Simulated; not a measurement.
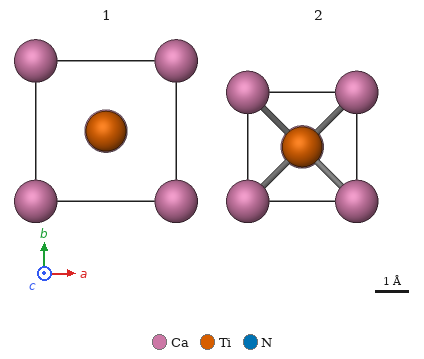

Two geometries of crystalline Ca₂TiN₂ (a generated structure, set up in P4/mmm) (coarse preliminary run), drawn at one scale. One is the start of a relaxation, the other its converged end. The picture is a ball-and-stick view of the cell of the calculation, seen along the c axis.

All numbers below come from DFT PBE, scalar-relativistic, plane waves, PAW. Settings: plane-wave cutoff 420 eV; k-point mesh 6 × 6 × 2; occupations gaussian; smearing width 0.1 eV; collinear spin; cell and atoms relaxed; force threshold 0.04 eV/Å; at most 70 steps.

**Which geometry has the lower energy?**

Structure 1 is the relaxed one. The largest moves relative to the cell, 0.22 Å, are those of N atoms. Ca and Ti stay in place. Cell: a = b 3.399 → 4.381 Å (+28.9 %), c 7.717 → 7.991 Å (+3.5 %). Volume +72.0 %. Among the contacts that change: Ca–Ca 3.399 → 4.381 Å, Ca–N 2.858 → 3.594 Å, Ca–Ti 2.403 → 3.098 Å, N–Ti 1.547 → 1.822 Å. The space group stays P4/mmm (No. 123). The energy falls by 5.754 eV per cell of the calculation in 7 accepted moves (9 points after the start). The largest force component goes from 11 to 0.026 eV/Å. The pressure goes from 34.52 to 0.32 GPa. The SCF was repeated twice at an unchanged geometry on a basis and grid sized afresh for the cell, which shifted the energy by 0.401 eV per cell of the calculation at most. The program noted that the starting moments weren't kept. The run may lie on a higher electronic state than the lowest, so the end point isn't shown to be the ground-state structure.

Limits of the set-up: the k-point mesh is coarse for a cell with partly filled bands.

Timing: the PBE cell relaxation behind this (5 atoms in its input) took 3.1 min of wall time on one thread of AMD EPYC (Zen 3), with a peak memory of 0.53 GiB. Command: `dft run input.yaml --threads 1 --pin off --max-ram 2560MiB --backend cpu --events-out ev --progress --plain --runs-dir out`. The host was shared, and the program was a development build.
